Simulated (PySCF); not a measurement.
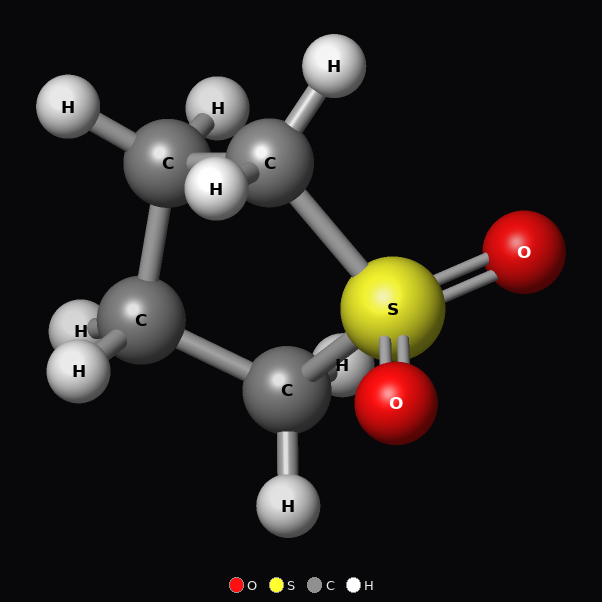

Double and triple bonds are drawn as two and three sticks.

Computed geometry: PBE0-D3(BJ)/def2-SVP optimisation. No frequency run is at hand to confirm it as a minimum.

> Count the atoms of each element.

C4H8O2S, 15 atoms: 4 carbon, 8 hydrogen, 2 oxygen and 1 sulfur.

> How many sets of symmetry-equivalent atoms are there?

8: 2 O, 1 S, 2 C, 2 C, 2 H, 2 H, 2 H, 2 H.

> What is the point group of this geometry?

C2.

> Name functional groups in it.

Among them: sulfone.

More results for the same structure follow; atom numbers are the same in all pictures, views and colours differ.

## Electronic properties

No frequency run is at hand to confirm it as a minimum. Method: PBE0/pcSseg-1, gas phase (PySCF 2.14.0).

> What is the HOMO energy (Kohn–Sham orbital)?

−8.02 eV.

> Give the dipole moment at this level.

5.20 D.

> Estimate the LUMO energy (Kohn–Sham orbital).

0.79 eV.

## NMR shielding

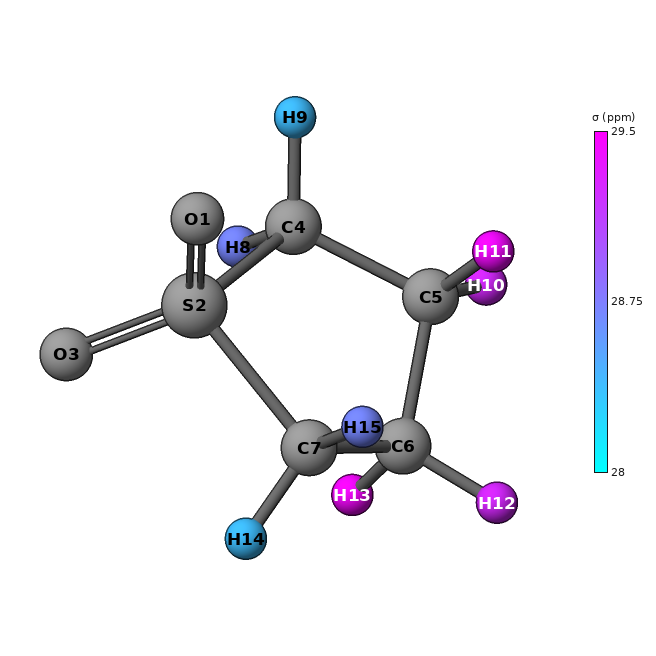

Atoms are coloured by their isotropic NMR shieldings (H only, the others grey). No frequency run is at hand to confirm it as a minimum. Properties computed with GIAO PBE0/pcSseg-1 NMR shielding, non-relativistic, gas phase (PySCF 2.14.0).

> Which H atom is the most shielded (lowest chemical shift)?

H11, H13 (29.43 to 29.44 ppm).

> Which H atom is the least shielded (highest chemical shift)?

H9, H14 (28.38 ppm).

> How wide is the range of H shifts?

1.06 ppm.

List the isotropic NMR shieldings of the H atoms.

```json
{"atom": "H8", "σ (ppm)": "28.71"}
{"atom": "H9", "σ (ppm)": "28.38"}
{"atom": "H10", "σ (ppm)": "29.26"}
{"atom": "H11", "σ (ppm)": "29.43"}
{"atom": "H12", "σ (ppm)": "29.26"}
{"atom": "H13", "σ (ppm)": "29.44"}
{"atom": "H14", "σ (ppm)": "28.38"}
{"atom": "H15", "σ (ppm)": "28.70"}
```

## Excitation

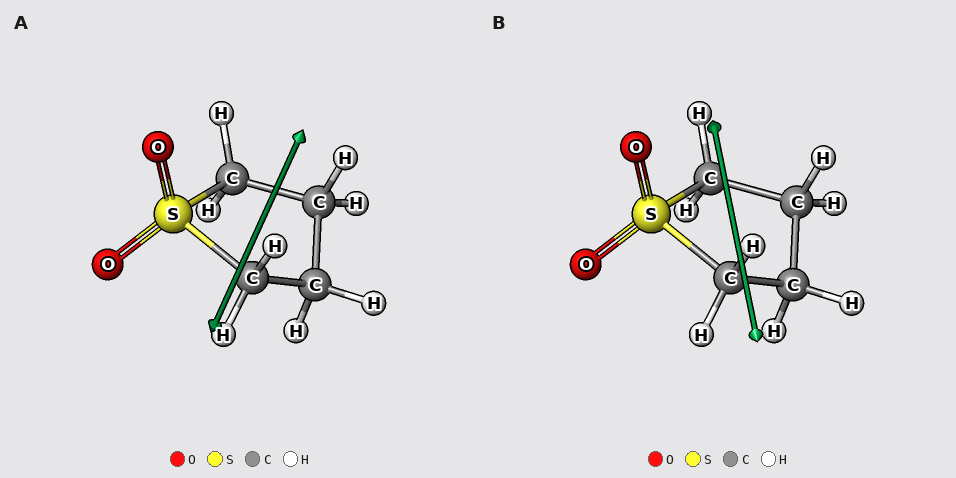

The double arrows show the directions of two transition dipoles from the ground state (lengths mean nothing). No frequency run is at hand to confirm it as a minimum. Method: TDDFT PBE0/def2-SVPD, vertical, gas phase, core orbitals frozen in the response (PySCF 2.14.0).

> One belongs to singlet state 2 and one to singlet state 5. Which is which?

A: state 5, 8.15 eV (152 nm), oscillator strength 0.017, mainly HOMO−1 → LUMO+2 (weight 0.88).
B: state 2, 7.53 eV (165 nm), oscillator strength 0.030, mainly HOMO → LUMO+2 (weight 0.77).

Wall times with 15 atoms in the input: PBE0/pcSseg-1 NMR shielding, 33 s; PBE0-D3(BJ)/def2-SVP geometry optimisation, 1.7 min; TDDFT PBE0/def2-SVPD, 5.6 min. They ran on one thread (processor not recorded). The times give a sense of scale, and aren't a controlled comparison.
